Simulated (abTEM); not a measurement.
# MgPd₃ along [001]: contrast against defocus

MgPd₃ (space group Pm3̄m, No. 221), a = 3.969 Å. Simulated picture (abTEM, multislice) for a parallel beam of 100 keV electrons through 20 Å of crystal, with a spherical aberration of −8.0 µm and a 35 mrad aperture. Underfocus counts as positive. On the right, the intensity at the marked columns in five pictures at separate settings of the focus.

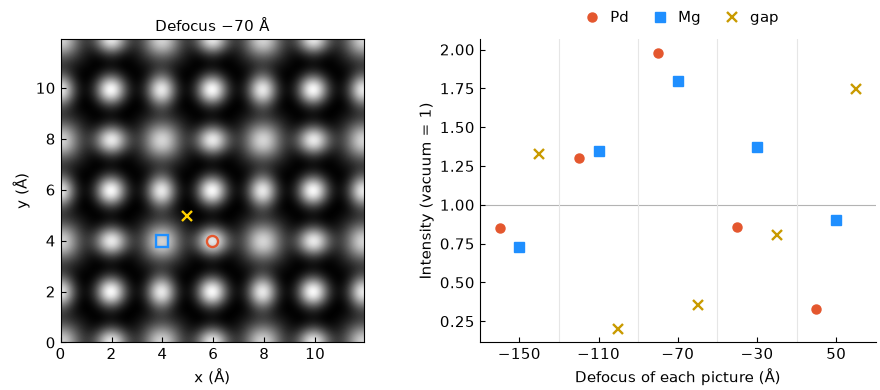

The Pd column is dark at a defocus of 50 Å (0.33 of the vacuum level) and bright at −70 Å (1.98). So a spot's brightness alone doesn't tell whether an atom sits there. In the picture shown, the darkest of these places is the gap between the columns (0.36) and the brightest the Pd column (1.98). The structure is taken as given: this run doesn't tell whether it is the form that the compound takes at room conditions.

Cost of the run (abTEM, HRTEM image, MgPd3): 6.4 s of wall time on 1 thread of Arm Neoverse N1, shared host.
